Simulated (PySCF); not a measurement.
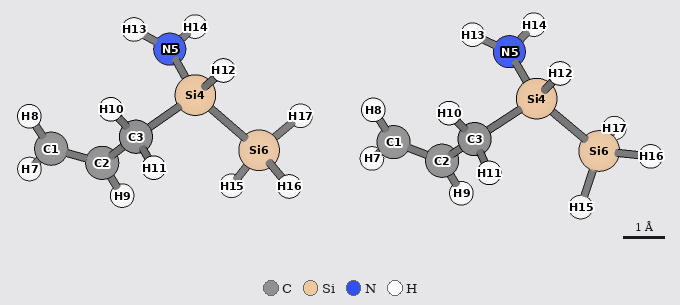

Two geometries of C3H11NSi2, drawn at one scale. One is the start of a relaxation, the other its converged end. The picture is a ball-and-stick view, seen face on.

Level of theory: PBE0-D3(BJ)/def2-SVP geometry optimisation, gas phase (PySCF). 

### Which geometry has the lower energy?

The left one is the relaxed one. The start comes from GFN2-xTB. After 13 geometry steps the energy has fallen by 16.5 kJ/mol. The largest force component goes from 1.1 to 0.01 eV/Å. H15 moves most after the best rigid fit: 0.95 Å. By element the largest moves are H 0.95 Å, C 0.20 Å, N 0.12 Å, Si 0.10 Å. Among the contacts that change: Si4–Si6 2.307 → 2.346 Å, Si6–H15 1.467 → 1.497 Å, Si4–H12 1.485 → 1.507 Å, C3–Si4 1.917 → 1.898 Å. Among the angles between lasting bonds that change: Si6–Si4–H12 112.9° → 108.0°, C3–Si4–N5 104.2° → 108.0°, Si4–Si6–H15 113.8° → 111.0°. Among other motions, groups turn about Si4–Si6 by about 40°.

Cost: the PBE0-D3(BJ)/def2-SVP geometry optimisation behind this (17 atoms in its input) took 1.8 min on one thread (processor not recorded).
